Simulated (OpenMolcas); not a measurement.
**C4F6 (SMILES FC1=C(F)C(F)(F)C1(F)F): a chain of runs**

Wanted: the energy (HF/ANO-R0), then a single-point energy (CASSCF(2,2)/ANO-R1), then the energy along one coordinate (CASPT2(2,2)/ANO-R1), then an energy scan (SC-NEVPT2(2,2)/ANO-R1), then an energy scan (MC-PDFT[tPBE](2,2)/ANO-R1) of C4F6. 

The results are computed with OpenMolcas 26.06.

## (1) The system as given

C4F6 has 10 atoms, charge 0, and is taken as a singlet. As SMILES, `FC1=C(F)C(F)(F)C1(F)F`. The shape is that of a PBE0-D4/def2-TZVP optimisation.

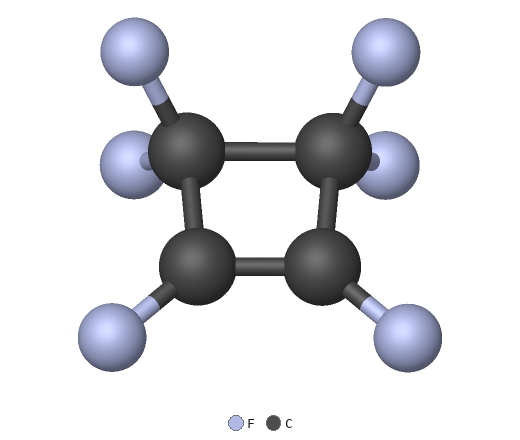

Viewed from a chosen angle; fluorine light blue, carbon dark grey.

## (2) A single-point energy at HF/ANO-R0 (sfX2C) (run 1)

Input file geom.xyz:

```xyz
10

F     -0.072120    -2.316230     0.763630
C     -0.087540    -1.109800     0.277030
C     -0.606330    -0.538520    -0.811440
F     -1.305940    -0.957560    -1.825060
C     -0.097240     0.828870    -0.479530
F     -1.021680     1.768480    -0.236800
F      0.801770     1.353470    -1.323900
C      0.512470     0.157580     0.799350
F      0.026610     0.614420     1.961950
F      1.849980     0.199290     0.874760
```

Input file step1.inp:

```
* C4F6 Hartree-Fock
&GATEWAY
Coord=geom.xyz
Basis=ANO-R0
Group=NoSym
&SEWARD
&SCF
PrOrbitals=0
&LOCALISATION
Occupied
Freeze
Pipek-Mezey
&LOCALISATION
FileOrb=$Project.LocOrb
Virtual
Pipek-Mezey
```

Launch:

```bash
$ export MOLCAS_MEM=1860
$ pymolcas step1.inp > step1.log
```

Log, shortened:

```text
--- Start Module: gateway ---
[...]
--- Stop Module: gateway /rc=_RC_ALL_IS_WELL_ ---
[...]
      Basis functions           50
[...]
       Convergence after  11 Iterations
[...]
::    Total SCF energy                               -747.9002033310
[...]
      Total spin, S                                     0.0000000000
[...]
      Total electronic charge=   78.000000
      Total            charge=   -0.000000
[...]
      Dipole Moment (debye):
      Origin of the operator (angstrom)=    0.0120    0.0286    0.0093
                   X= -2.2597E-01               Y= -5.3680E-01               Z= -1.7407E-01           Total=  6.0788E-01
      Quadrupole Moment (debye*angstrom):
[...]
--- Start Module: localisation ---
[...]
--- Stop Module: localisation /rc=_RC_ALL_IS_WELL_ ---
--- Start Module: localisation ---
[...]
--- Stop Module: localisation /rc=_RC_ALL_IS_WELL_ ---
[...]
```

Run time: 12 s. Hardware: 1 thread of Intel Xeon Platinum 8259CL at 2.50GHz (Skylake/Cascade Lake), shared host; peak memory 0.41 GiB.

## (3) A single-point energy at CASSCF(2,2)/ANO-R1 (sfX2C, RICD fitting) (run 2)

geom.xyz is that of step 2.

Input file step2.inp:

```
&gateway
coord = geom.xyz
basis = ANO-R0
group = NoSym
&seward
&rasscf
fileorb = $CurrDir/step1.LocOrb
alter = 2
1 19 39
1 40 42
spin = 1
nactel = 2 0 0
inactive = 38
ras2 = 2
orblisting = Nothing
>>> COPY $Project.RunFile RUNFIL1
>>> COPY $Project.RasOrb INPORB
&gateway
coord = geom.xyz
basis = ANO-R1
group = NoSym
ricd
&seward
>>> COPY $Project.RunFile RUNFIL2
&expbas
&rasscf
fileorb = $Project.ExpOrb
spin = 1
nactel = 2 0 0
inactive = 38
ras2 = 2
orblisting = Nothing
orbappear = Compact
```

Launch:

```bash
$ export MOLCAS_MEM=1860
$ pymolcas step2.inp > step2.log
```

Log, shortened:

```text
--- Start Module: gateway ---
[...]
      Basis functions           50
[...]
      Number of active orbitals                  2
[...]
      Spin quantum number                      0.0
[...]
      Active orbitals                            2
[...]
      Number of CSFs                             3
[...]
      Number of root(s) required                 1
[...]
      Convergence after 10 iterations
[...]
      printout of CI-coefficients larger than  0.05 for root  1
      energy=    -747.920349
      conf/sym  11     Coeff  Weight
             1  20   0.99462 0.98927
             3  02  -0.10358 0.01073
      Natural orbitals and occupation numbers for root  1
      sym 1:   1.978544   0.021456
      ************************************************************************************************************************
      *                                                    Final results                                                     *
[...]
::    RASSCF root number  1 Total energy:   -747.92034888
[...]
      Basis functions          140
[...]
      Convergence after 13 iterations
[...]
::    RASSCF root number  1 Total energy:   -748.89433204
[...]
      Total electronic charge=   78.000000
      Total            charge=   -0.000000
[...]
```

It took 50 s on 1 thread of Intel Xeon Platinum 8259CL at 2.50GHz (Skylake/Cascade Lake), shared host; peak memory 0.42 GiB.

## (4) The energy along one coordinate at CASPT2(2,2)/ANO-R1 (sfX2C, RICD fitting, ipea shift 0.25 Eh, pt2 variant SS) (run 3)

Input file step3.inp:

```
>>> COPY $CurrDir/step2.RasOrb $Project.RasOrb
>>> ForEach K in (1, 2, 3, 4, 5, 6, 7, 8, 9)

&GATEWAY
  Coord=$CurrDir/point$K.xyz
  Basis=ANO-R1
  Group=NoSym
  RICD

&SEWARD

&RASSCF
  FileOrb=$Project.RasOrb
  Spin=1
  Nactel=2 0 0
  Inactive=38
  Ras2=2
  OrbListing=Nothing
  OrbAppear=Compact

&CASPT2
  Imaginary=0.2
  Frozen=10
>>> EndDo
```

Launch:

```bash
$ export MOLCAS_MEM=1860
$ pymolcas step3.inp > step3.log
```

Log:

```text
--- Start Module: gateway ---

                                              &GATEWAY

                       available to each process: 1.9 GB of memory, 1 thread

++    Symmetry information:
      ---------------------

                    Character Table for C1

                             E
                    a        1  x, y, xy, Rz, z, xz, Ry, yz, Rx, I
--

++    Basis set information:
      ----------------------

      Basis set label: F.ANO-R...3S2P1D.

      Electronic valence basis set:
      ------------------
      Associated Effective Charge   9.000000 au
      Associated Actual Charge      9.000000 au
      Nuclear Model: Finite nucleus - Gaussian distribution
        Gaussian exponent, Xi/bohr**(-2):  5.35469E+08

      Shell  nPrim  nBasis  Cartesian Spherical Contaminant
         s      13       3        X
         p       8       2        X
         d       4       1                 X

      Basis set label: C.ANO-R...3S2P1D.

      Electronic valence basis set:
      ------------------
      Associated Effective Charge   6.000000 au
      Associated Actual Charge      6.000000 au
      Nuclear Model: Finite nucleus - Gaussian distribution
        Gaussian exponent, Xi/bohr**(-2):  6.80775E+08

      Shell  nPrim  nBasis  Cartesian Spherical Contaminant
         s      12       3        X
         p       7       2        X
         d       3       1                 X

      Basis set label: F.ANO-R...3S2P1D.

      Electronic valence basis set:
      ------------------
      Associated Effective Charge   9.000000 au
      Associated Actual Charge      9.000000 au
      Nuclear Model: Finite nucleus - Gaussian distribution
        Gaussian exponent, Xi/bohr**(-2):  5.35469E+08

      Shell  nPrim  nBasis  Cartesian Spherical Contaminant
         s      13       3        X
         p       8       2        X
         d       4       1                 X

      Basis set label: C.ANO-R...3S2P1D.

      Electronic valence basis set:
      ------------------
      Associated Effective Charge   6.000000 au
      Associated Actual Charge      6.000000 au
      Nuclear Model: Finite nucleus - Gaussian distribution
        Gaussian exponent, Xi/bohr**(-2):  6.80775E+08

      Shell  nPrim  nBasis  Cartesian Spherical Contaminant
         s      12       3        X
         p       7       2        X
         d       3       1                 X

      Basis set label: F.ANO-R...3S2P1D.

      Electronic valence basis set:
      ------------------
      Associated Effective Charge   9.000000 au
      Associated Actual Charge      9.000000 au
      Nuclear Model: Finite nucleus - Gaussian distribution
        Gaussian exponent, Xi/bohr**(-2):  5.35469E+08

      Shell  nPrim  nBasis  Cartesian Spherical Contaminant
         s      13       3        X
         p       8       2        X
         d       4       1                 X

      Basis set label: C.ANO-R...3S2P1D.

      Electronic valence basis set:
      ------------------
      Associated Effective Charge   6.000000 au
      Associated Actual Charge      6.000000 au
      Nuclear Model: Finite nucleus - Gaussian distribution
        Gaussian exponent, Xi/bohr**(-2):  6.80775E+08

      Shell  nPrim  nBasis  Cartesian Spherical Contaminant
         s      12       3        X
         p       7       2        X
         d       3       1                 X

      Basis set label: F.ANO-R...3S2P1D.

      Electronic valence basis set:
      ------------------
      Associated Effective Charge   9.000000 au
      Associated Actual Charge      9.000000 au
      Nuclear Model: Finite nucleus - Gaussian distribution
        Gaussian exponent, Xi/bohr**(-2):  5.35469E+08

      Shell  nPrim  nBasis  Cartesian Spherical Contaminant
         s      13       3        X
         p       8       2        X
         d       4       1                 X
--

++    Molecular structure info:
      -------------------------

                    ************************************************
                    **** Cartesian Coordinates / bohr, angstrom ****
                    ************************************************

     Center  Label                x              y              z                     x              y              z
        1      F1              -0.139197      -4.149300       1.351196             -0.073660      -2.195715       0.715022
        2      C2              -0.165427      -2.097218       0.523511             -0.087540      -1.109800       0.277030
        3      C3              -1.145798      -1.017655      -1.533399             -0.606330      -0.538520      -0.811440
[... 6 lines of this table left out ...]
       10      F10              3.495956       0.376604       1.653057              1.849980       0.199290       0.874760

                    ***************************************
                    *    InterNuclear Distances / bohr    *
                    ***************************************

               1 F1            2 C2            3 C3            4 F4            5 C5            6 F6
    1 F1       0.000000
    2 C2       2.212869        0.000000
    3 C3       4.375081        2.521401        0.000000
    4 F4       5.825618        4.600409        2.458442        0.000000
[... 5 lines of this table left out ...]
   10 F10      5.812853        4.560854        5.800287        8.147144        4.637396        6.531008

               7 F7            8 C8            9 F9           10 F10
    7 F7       0.000000
    8 C8       4.637358        0.000000
    9 F9       6.530878        2.532798        0.000000
   10 F10      5.093498        2.532768        4.087663        0.000000

[... 197 lines left out ...]
      Note: transformation to natural orbitals
[... 8 lines left out ...]
      Natural orbitals and occupation numbers for root  1
[... 20 lines left out ...]
      Final state energy(ies):
[... 92 lines left out ...]
      Natural orbitals for root   1 are written to the RASORB.1 file
[... 72 lines left out ...]
 Compute H0 matrices for state    1
[... 35 lines left out ...]
      Reference weight:           0.72086
[... 368 lines left out ...]
      Convergence after 12 iterations
[... 12 lines left out ...]
      conf/sym  11     Coeff  Weight
[... 14 lines left out ...]
      RASSCF energy for state  1                   -748.89433254
[... 42 lines left out ...]
      Dipole Moment (debye):
[... 114 lines left out ...]
      Imaginary shift                            0.20
[... 51 lines left out ...]
      Total energy:            -750.5261045697
[... 361 lines left out ...]
                                         RASSCF iterations: Energy and convergence statistics
[... 21 lines left out ...]
      energy=    -748.884090
[... 11 lines left out ...]
++    Final optimization conditions:
[... 17 lines left out ...]
      Von Neumann Entropy (Root   1) =  0.11857
[... 101 lines left out ...]
 ###    WARNING: User changed nr of frozen orbitals.                         ###
[... 89 lines left out ...]
      Reference energy:        -748.8840895198
[... 295 lines left out ...]
      Nuclear repulsion energy =  585.28555980
[... 89 lines left out ...]
      printout of CI-coefficients larger than  0.05 for root  1
[... 9 lines left out ...]
      *                                                    Final results                                                     *
[... 19 lines left out ...]
::    RASSCF root number  1 Total energy:   -748.84788910
[... 90 lines left out ...]
      Spin density orbitals for root   1 are written to the SPDORB.1 file
[... 98 lines left out ...]
  FINAL CASPT2 RESULT:
[... 29 lines left out ...]
::    CASPT2 Root  1     Total energy:   -750.46963753
[... 189 lines left out ...]
      Total energy:            -750.4097606474
[... 359 lines left out ...]
                                         RASSCF iterations: Energy and convergence statistics
[... 21 lines left out ...]
      energy=    -748.758311
[... 11 lines left out ...]
++    Final optimization conditions:
[... 17 lines left out ...]
      Von Neumann Entropy (Root   1) =  0.69117
[... 102 lines left out ...]
 ###    WARNING: User changed nr of frozen orbitals.                         ###
[... 87 lines left out ...]
      Reference energy:        -748.7583111708
[... 298 lines left out ...]
      Nuclear repulsion energy =  561.72668297
[... 89 lines left out ...]
      printout of CI-coefficients larger than  0.05 for root  1
[... 9 lines left out ...]
      *                                                    Final results                                                     *
[... 19 lines left out ...]
::    RASSCF root number  1 Total energy:   -748.73801305
[... 91 lines left out ...]
      Spin density orbitals for root   1 are written to the SPDORB.1 file
[... 96 lines left out ...]
  FINAL CASPT2 RESULT:
[... 30 lines left out ...]
::    CASPT2 Root  1     Total energy:   -750.32849154
[... 354 lines left out ...]
      Note: transformation to natural orbitals
[... 8 lines left out ...]
      Natural orbitals and occupation numbers for root  1
[... 20 lines left out ...]
      Final state energy(ies):
[... 93 lines left out ...]
      Natural orbitals for root   1 are written to the RASORB.1 file
[... 72 lines left out ...]
 Compute H0 matrices for state    1
[... 32 lines left out ...]
      Reference weight:           0.72057
[... 369 lines left out ...]
      Convergence after  8 iterations
[... 12 lines left out ...]
      conf/sym  11     Coeff  Weight
[... 14 lines left out ...]
      RASSCF energy for state  1                   -748.73019536
[... 42 lines left out ...]
      Dipole Moment (debye):
[... 43 lines left out ...]
      NBO located      0.998 non-bonded electrons on atom C3
      NBO located      1.000 non-bonded electrons on atom F4
      NBO located      0.994 non-bonded electrons on atom C5
      NBO located      1.000 non-bonded electrons on atom F6
      NBO located      1.003 non-bonded electrons on atom F6
      NBO located      1.000 non-bonded electrons on atom F7
      NBO located      0.993 non-bonded electrons on atom C8
      NBO located      1.000 non-bonded electrons on atom F9
      NBO located      1.000 non-bonded electrons on atom F10
      NBO located      0.995 non-bonded electrons on atom F10
      NBO located      0.990 non-bonded electrons on atom F10
      The remaining   25.591 electrons are to be considered as diffuse
--

--

      Average orbitals are written to the RASORB file
      Natural orbitals for root   1 are written to the RASORB.1 file
      Spin density orbitals for root   1 are written to the SPDORB.1 file

--- Stop Module: rasscf /rc=_RC_ALL_IS_WELL_ ---
--- Module rasscf spent 13 seconds ---

--- Start Module: caspt2 ---

                                              &CASPT2

                       available to each process: 1.9 GB of memory, 1 thread

 ###############################################################################
 ###    WARNING: User changed nr of frozen orbitals.                         ###
 ###############################################################################

++    Wave function specifications:
      -----------------------------

      Number of closed shell electrons          56
      Number of electrons in active shells       2
      Max number of holes in RAS1 space          0
      Max number of electrons in RAS3 space      0
      Number of inactive orbitals               28
      Number of active orbitals                  2
      Number of secondary orbitals             100
      Spin quantum number                      0.0
      State symmetry                             1
      Number of CSFs                             3
      Number of CASSCF root(s) available         1
      CASPT2 state passed to geometry opt.       1
      A file JOBMIX will be created
      This is a CASSCF or RASSCF reference function
--

++    Orbital specifications:
      -----------------------

      Symmetry species                           1
                                                 a
      Frozen orbitals                           10
      Inactive orbitals                         28
      Active orbitals                            2
      Secondary orbitals                       100
      Deleted orbitals                           0
      Number of basis functions                140
--

++    CASPT2 specifications:
      ----------------------

      Type of calculation                        SS-CASPT2
      Fock operator                              state-specific
      IPEA shift                                 0.25
      Real shift                                 0.00
      Imaginary shift                            0.20
      The input orbitals will be transformed to quasi-canonical
--

--------------------------------------------------------------------------------
 Estimated memory requirements:
  POLY3 :                   250070
  RHS:                     4418200
  SIGMA :                  4350600
  PRPCTL:                        0
 Available workspace:    232474588

++ CASPT2 computation for group   1

********************************************************************************
 Multi-State initialization phase begins for group   1
--------------------------------------------------------------------------------
********************************************************************************
 Compute H0 matrices for state    1
--------------------------------------------------------------------------------
--------------------------------------------------------------------------------
 H0 matrices have been computed.

********************************************************************************
  CASPT2 EQUATION SOLUTION
--------------------------------------------------------------------------------

  Total nr of CASPT2 parameters:
   Before reduction:     4683320
   After  reduction:     4655112

 Variance of |WF0>:       7.8799745074

 The contributions to the second order correlation energy in atomic units.
-----------------------------------------------------------------------------------------------------------------------------
  IT.      VJTU        VJTI        ATVX        AIVX        VJAI        BVAT        BJAT        BJAI        TOTAL       RNORM
-----------------------------------------------------------------------------------------------------------------------------
   1    -0.000000   -0.000010   -0.000000   -0.013556   -0.027702   -0.000011   -0.073471   -1.464817   -1.579566    0.001824
   2    -0.000000   -0.000010   -0.000000   -0.013622   -0.027715   -0.000011   -0.073538   -1.464840   -1.579736    0.000221
   3    -0.000000   -0.000010   -0.000000   -0.013625   -0.027715   -0.000011   -0.073538   -1.464838   -1.579738    0.000029
   4    -0.000000   -0.000010   -0.000000   -0.013624   -0.027715   -0.000011   -0.073537   -1.464838   -1.579735    0.000003
-----------------------------------------------------------------------------------------------------------------------------

  FINAL CASPT2 RESULT:

      Reference energy:        -748.7301953603
      E2 (Non-variational):      -1.5797346402
      Shift correction:          -0.0047747861
      E2 (Variational):          -1.5845094263
      Total energy:            -750.3147047866
      Residual norm:              0.0000003947
      Reference weight:           0.72103

      Contributions to the CASPT2 correlation energy
      Active & Virtual Only:         -0.0000111379
      One Inactive Excited:          -0.0871610231
      Two Inactive Excited:          -1.4925624792

++ Denominators, etc.
--------------------------------------------------------------------------------------------------------------
 Report on small energy denominators, large coefficients, and large energy contributions.
CASE  SYMM ACTIVE-MIX  NON-ACTIVE INDICES          DENOMINATOR     RHS VALUE       COEFFICIENT     CONTRIBUTION
VJTU     1  Mu1.0001  In1.037                       0.26744755      0.00000012      0.00033213      0.00000000
VJTU     1  Mu1.0001  In1.038                       0.19926204      0.00000000     -0.00000012     -0.00000000
AIVX     1  Mu1.0003  In1.038 Se1.041               0.73098652      0.02111203     -0.02675159     -0.00056478
[... 16 lines of this table left out ...]
BJAIM    1  Se1.112 In1.030 Se1.112 In1.031         7.54281138      0.27002195     -0.03577343     -0.00965961
--

   (Skipping property calculation,
    use PROP keyword to activate)
--

  Total CASPT2 energies:
::    CASPT2 Root  1     Total energy:   -750.31470479

  A NEW JOBIPH FILE NAMED 'JOBMIX' IS PREPARED.
********************************************************************************
--- Stop Module: caspt2 /rc=_RC_ALL_IS_WELL_ ---
--- Module caspt2 spent 14 seconds ---

>>> END FOREACH

.##################.
.# Happy landing! #.
.##################.

    Timing: Wall=407.37 User=376.30 System=29.98
```

It took 6.8 min on 1 thread of Intel Xeon Platinum 8259CL at 2.50GHz (Skylake/Cascade Lake), shared host; peak memory 0.19 GiB.

The scan, from its lowest point:

| C2–F1 (Å) | energy (kJ/mol) |
| --- | --- |
| 1.171 | 55.3 |
| 1.301 | 0.0 |
| 1.431 | 35.2 |
| 1.626 | 148.3 |
| 1.886 | 305.5 |
| 2.212 | 442.5 |
| 2.602 | 518.8 |
| 3.122 | 547.6 |
| 3.903 | 555.0 |

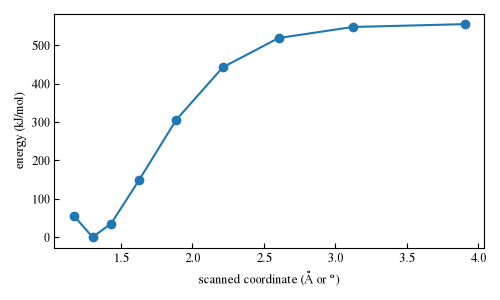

Energy along the scan.

[end of part 1 of 3]
